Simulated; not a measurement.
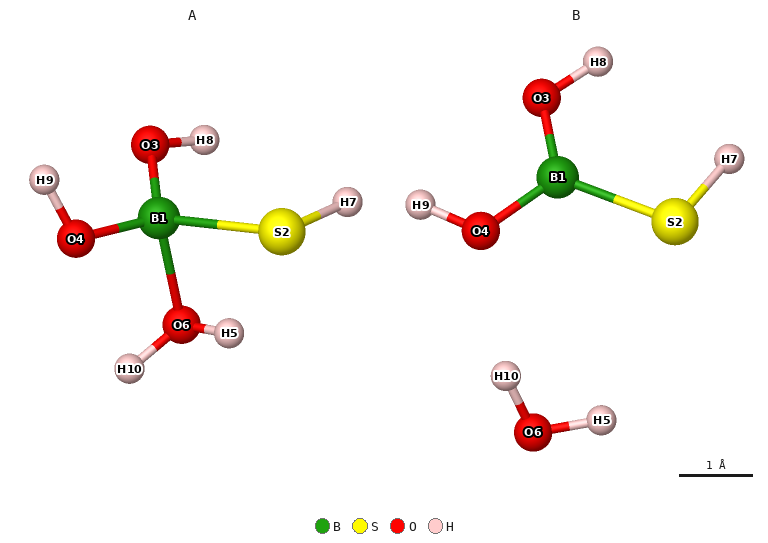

Two geometries of BH₅SO₃ (started from a transition state, displaced along its imaginary mode), drawn at one scale. One is the start of a relaxation, the other its converged end. Style: ball-and-stick. Shown face on.

These are results of RKS PBE0-D4/def2-TZVP, not measurements. Set-up: force threshold 0.005 eV/Å; at most 200 steps.

Which one is relaxed?

Answer. Structure B is the relaxed one. O6 moves most after the best rigid fit: 1.60 Å. Largest moves by element: O 1.60 Å, H 1.26 Å, B 0.61 Å, S 0.47 Å. Some distances before and after: B1–O6 1.690 → 3.584 Å, S2–H5 2.053 → 3.115 Å, S2–O6 2.641 → 3.673 Å, B1–S2 2.028 → 1.828 Å. Bonds break, among them: B1–O6 (1.69 → 3.58 Å). Among the angles between lasting bonds that change: H5–O6–H10 110.2° → 104.1°, S2–B1–O3 120.2° → 126.2°, B1–S2–H7 100.4° → 97.0°. After 42 accepted moves (50 points after the start) the energy has fallen by 107.9 kJ/mol. The largest force component goes from 8.6 to 0.005 eV/Å. The line search rejected the trial steps at points 6, 13, 16, 18, 22, 23, 27, 30 of the run. The run took 100 s on 4 threads of Arm Neoverse V2, with other jobs on the host.
